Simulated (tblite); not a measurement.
**C₆H₁₀Ge: saddle-point search**

- system: C₆H₁₀Ge
- method: GFN2-xTB saddle search (eigenvector following) and harmonic vibrations, gas phase (tblite 0.8.0)

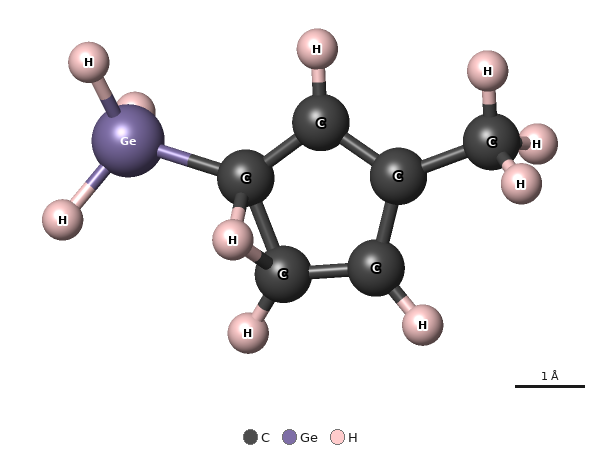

**Figure 1.** The starting structure (ball-and-stick view, seen at an oblique angle). Sticks mark near contacts. Bond lengths as drawn: C–C 1.39 to 1.50 Å, C–Ge 1.93 Å, C–H 1.07 to 1.29 Å and Ge–H 1.49 to 1.50 Å.

### Input
```
{"job": {"xc": "GFN2-xTB", "basis": "xTB", "kind": "saddle"}, "charge": 0, "multiplicity": 1}
C     -1.493525    -1.662795     1.645576
C     -0.516187    -0.835891     0.876215
C     -0.796354    -0.119150    -0.276686
C      0.358735     0.549194    -0.721940
Ge     0.500036     1.951110    -2.045269
C      1.424271     0.184332     0.273313
C      0.823572    -0.642333     1.217310
H     -2.397117    -1.830326     1.064462
H     -1.062230    -2.625965     1.912196
H     -1.770880    -1.151141     2.567276
H     -1.748929    -0.081426    -0.776790
H      1.303007    -0.304219    -0.910747
H     -0.279011     1.613398    -3.274466
H      1.936596     2.115226    -2.431734
H      0.006739     3.261922    -1.527623
H      2.389964     0.655328     0.344118
H      1.321310    -1.077264     2.064786
```

The first line tells a small driver script what to run in tblite; the rest is the geometry in Å.

Hardware: 1 CPU thread, shared host.

Launch command:
```bash
OMP_NUM_THREADS=1 python <driver script> task.json out
```

### Output
```
step      E/eV     max force
  0    -538.24432   0.0275
  1    -538.24532   0.1188
  2    -538.24527   0.0371
  3    -538.24568   0.0351
  4    -538.24601   0.0518
  5    -538.24607   0.0239
  6    -538.24645   0.0906
  7    -538.24639   0.0296
  8    -538.24666   0.0276
  9    -538.24690   0.0547
 10    -538.24683   0.0035
lowest wavenumbers (cm-1): -1128.0 32.7 78.6 128.0 132.9 270.2
```

### Trajectory as extended XYZ (Å, eV, eV/Å), 6 of the 11 frames kept, from step=0 to step=10
```
17
Properties=species:S:1:pos:R:3:forces:R:3 step=0 energy=-538.24432
C    -1.4935   -1.6628    1.6456   -0.0010   0.0000   0.0010
C    -0.5162   -0.8359    0.8762   -0.0040   0.0190  -0.0080
C    -0.7964   -0.1192   -0.2767    0.0070   0.0100  -0.0200
C     0.3587    0.5492   -0.7219   -0.0060   0.0100  -0.0080
Ge    0.5000    1.9511   -2.0453    0.0040  -0.0220   0.0160
C     1.4243    0.1843    0.2733    0.0040  -0.0060  -0.0220
C     0.8236   -0.6423    1.2173   -0.0060  -0.0010  -0.0060
H    -2.3971   -1.8303    1.0645    0.0040  -0.0010  -0.0140
H    -1.0622   -2.6260    1.9122    0.0070  -0.0060   0.0050
H    -1.7709   -1.1511    2.5673    0.0030  -0.0120   0.0180
H    -1.7489   -0.0814   -0.7768    0.0080   0.0050   0.0100
H     1.3030   -0.3042   -0.9107   -0.0120  -0.0060   0.0030
H    -0.2790    1.6134   -3.2745   -0.0120   0.0080   0.0030
H     1.9366    2.1152   -2.4317    0.0030   0.0010   0.0040
H     0.0067    3.2619   -1.5276    0.0000  -0.0060  -0.0100
H     2.3900    0.6553    0.3441    0.0110   0.0070   0.0080
H     1.3213   -1.0773    2.0648   -0.0110   0.0000   0.0210
17
Properties=species:S:1:pos:R:3:forces:R:3 step=2 energy=-538.24527
C    -1.4915   -1.6690    1.6407    0.0110   0.0140  -0.0140
C    -0.5191   -0.8292    0.8787   -0.0020   0.0050  -0.0040
C    -0.7959   -0.1170   -0.2778    0.0010   0.0020  -0.0050
C     0.3599    0.5515   -0.7205   -0.0020   0.0030  -0.0030
Ge    0.5027    1.9460   -2.0499    0.0000  -0.0070   0.0050
C     1.4221    0.1927    0.2807    0.0010  -0.0010  -0.0030
C     0.8181   -0.6302    1.2260    0.0010   0.0000  -0.0010
H    -2.4017   -1.8181    1.0663   -0.0220   0.0000  -0.0220
H    -1.0614   -2.6401    1.8761    0.0180  -0.0320   0.0050
H    -1.7542   -1.1832    2.5793   -0.0040   0.0130   0.0340
H    -1.7466   -0.0814   -0.7809    0.0010   0.0010   0.0010
H     1.3037   -0.3029   -0.9007   -0.0020  -0.0020   0.0000
H    -0.3062    1.6192   -3.2623   -0.0040   0.0010  -0.0010
H     1.9348    2.0876   -2.4606    0.0030   0.0000   0.0000
H     0.0393    3.2666   -1.5303    0.0000   0.0000  -0.0010
H     2.3867    0.6659    0.3542    0.0030   0.0020   0.0030
H     1.3095   -1.0582    2.0810   -0.0020   0.0000   0.0060
17
Properties=species:S:1:pos:R:3:forces:R:3 step=4 energy=-538.24601
C    -1.4907   -1.6767    1.6325   -0.0220  -0.0180   0.0200
C    -0.5210   -0.8257    0.8796    0.0040   0.0010   0.0020
C    -0.7910   -0.1254   -0.2857    0.0020  -0.0010   0.0010
C     0.3632    0.5513   -0.7198    0.0030  -0.0030   0.0030
Ge    0.5043    1.9376   -2.0572    0.0020   0.0070  -0.0090
C     1.4171    0.2115    0.2971   -0.0020   0.0010  -0.0040
C     0.8098   -0.6095    1.2421   -0.0060  -0.0010  -0.0010
H    -2.4279   -1.7630    1.0853    0.0400   0.0010   0.0300
H    -1.0834   -2.6759    1.7931   -0.0240   0.0450  -0.0090
H    -1.6984   -1.2389    2.6104    0.0060  -0.0270  -0.0410
H    -1.7361   -0.1030   -0.8004    0.0040   0.0000   0.0020
H     1.3171   -0.2958   -0.8810   -0.0010   0.0010   0.0020
H    -0.3516    1.6265   -3.2420    0.0080   0.0030   0.0100
H     1.9275    2.0435   -2.5122   -0.0130   0.0000   0.0030
H     0.0912    3.2724   -1.5286    0.0030  -0.0100  -0.0060
H     2.3759    0.6954    0.3790   -0.0030  -0.0010  -0.0010
H     1.2940   -1.0244    2.1078   -0.0020   0.0010  -0.0020
17
Properties=species:S:1:pos:R:3:forces:R:3 step=6 energy=-538.24645
C    -1.4903   -1.6791    1.6304   -0.0340  -0.0340   0.0350
C    -0.5225   -0.8220    0.8818   -0.0020  -0.0030   0.0040
C    -0.7891   -0.1293   -0.2886    0.0000   0.0000   0.0000
C     0.3642    0.5509   -0.7197    0.0000  -0.0010   0.0010
Ge    0.5057    1.9313   -2.0631    0.0000   0.0040  -0.0050
C     1.4136    0.2216    0.3051    0.0000   0.0000  -0.0010
C     0.8049   -0.5974    1.2509   -0.0010   0.0000   0.0000
H    -2.4536   -1.7004    1.1215    0.0680  -0.0030   0.0470
H    -1.1143   -2.7015    1.7133   -0.0400   0.0800  -0.0050
H    -1.6367   -1.2930    2.6415    0.0070  -0.0400  -0.0810
H    -1.7313   -0.1140   -0.8087    0.0000   0.0000   0.0000
H     1.3232   -0.2921   -0.8707    0.0000   0.0000   0.0010
H    -0.3499    1.6149   -3.2462    0.0060   0.0020   0.0060
H     1.9285    2.0355   -2.5185   -0.0070   0.0000   0.0020
H     0.0926    3.2683   -1.5408    0.0020  -0.0070  -0.0040
H     2.3693    0.7111    0.3901    0.0000   0.0000   0.0000
H     1.2858   -1.0049    2.1218    0.0000   0.0010   0.0000
17
Properties=species:S:1:pos:R:3:forces:R:3 step=8 energy=-538.24666
C    -1.4903   -1.6788    1.6306   -0.0110  -0.0100   0.0110
C    -0.5223   -0.8225    0.8816   -0.0010  -0.0010   0.0010
C    -0.7894   -0.1285   -0.2880    0.0000   0.0000   0.0000
C     0.3641    0.5510   -0.7196    0.0000   0.0000   0.0000
Ge    0.5055    1.9324   -2.0621    0.0000   0.0010  -0.0020
C     1.4142    0.2200    0.3038    0.0000   0.0000   0.0000
C     0.8057   -0.5994    1.2495    0.0000   0.0000   0.0000
H    -2.4481   -1.7122    1.1155    0.0200   0.0010   0.0150
H    -1.1092   -2.6959    1.7273   -0.0130   0.0240  -0.0030
H    -1.6482   -1.2844    2.6349    0.0040  -0.0130  -0.0240
H    -1.7320   -0.1120   -0.8072    0.0000   0.0000   0.0000
H     1.3221   -0.2927   -0.8723    0.0000   0.0000   0.0000
H    -0.3506    1.6173   -3.2447    0.0020   0.0000   0.0020
H     1.9277    2.0363   -2.5183   -0.0020   0.0000   0.0010
H     0.0934    3.2689   -1.5389    0.0000  -0.0020  -0.0020
H     2.3704    0.7084    0.3883    0.0000   0.0000   0.0000
H     1.2871   -1.0082    2.1195    0.0000   0.0000   0.0000
17
Properties=species:S:1:pos:R:3:forces:R:3 step=10 energy=-538.24683
C    -1.4902   -1.6786    1.6310   -0.0010  -0.0010   0.0010
C    -0.5225   -0.8218    0.8821    0.0000   0.0000   0.0000
C    -0.7896   -0.1285   -0.2879    0.0000   0.0000   0.0000
C     0.3639    0.5510   -0.7196    0.0000   0.0000   0.0000
Ge    0.5057    1.9314   -2.0631    0.0000   0.0000   0.0000
C     1.4138    0.2208    0.3043    0.0000   0.0000   0.0000
C     0.8053   -0.5982    1.2502    0.0000   0.0000   0.0000
H    -2.4525   -1.6990    1.1251    0.0010   0.0020   0.0020
H    -1.1169   -2.6993    1.7124   -0.0020   0.0020  -0.0020
H    -1.6353   -1.2951    2.6404    0.0020  -0.0020  -0.0010
H    -1.7321   -0.1124   -0.8072    0.0000   0.0000   0.0000
H     1.3221   -0.2925   -0.8716    0.0000   0.0000   0.0000
H    -0.3440    1.6122   -3.2490    0.0010   0.0000   0.0000
H     1.9294    2.0397   -2.5132    0.0000   0.0000   0.0000
H     0.0866    3.2669   -1.5432    0.0000  -0.0010  -0.0010
H     2.3699    0.7096    0.3887    0.0000   0.0000   0.0000
H     1.2866   -1.0062    2.1207    0.0000   0.0000   0.0000
```

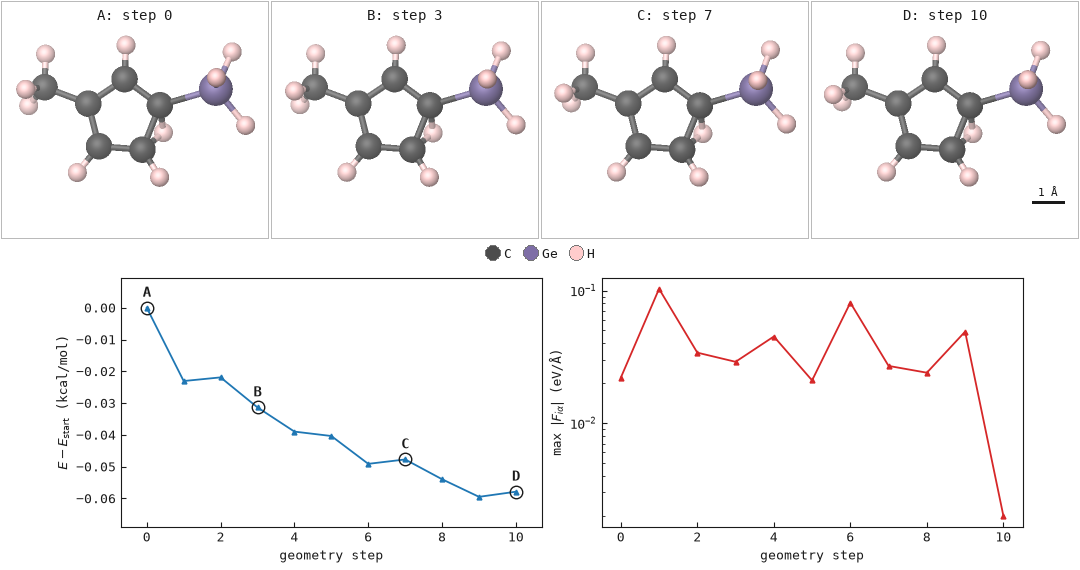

**Figure 2.** Frames of the saddle-point search (ball-and-stick view, seen at a tilt) above the curves, on which the letters mark them (steps are counted from 0).

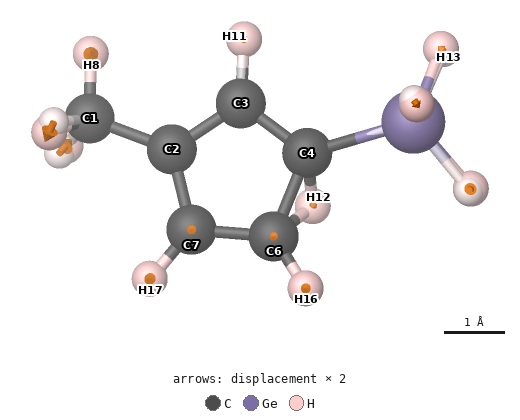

**Figure 3.** Start (faint) and end (solid) with the displacements as orange arrows, magnified 2 times (ball-and-stick view, seen at a tilt). The two geometries are laid on each other by the best rigid fit. Over 10 geometry steps the energy falls by 0.06 kcal/mol. The largest force component goes from 0.022 to 0.002 eV/Å. H9 moves most after the best rigid fit: 0.22 Å. By element the largest moves are H 0.22 Å, C 0.06 Å, Ge 0.03 Å. (Atoms are counted from 1 in the order of the input.)

### Results in brief

```json
{"quantity": "outcome", "value": "converged"}
{"quantity": "total energy", "value": "−538.2468 eV"}
{"quantity": "point group", "value": "C1"}
{"quantity": "wall time", "value": "3.6 s"}
{"quantity": "peak memory", "value": "0.2 GiB"}
```

Hardware: one thread of Arm Neoverse V1. The machine was shared with other jobs.
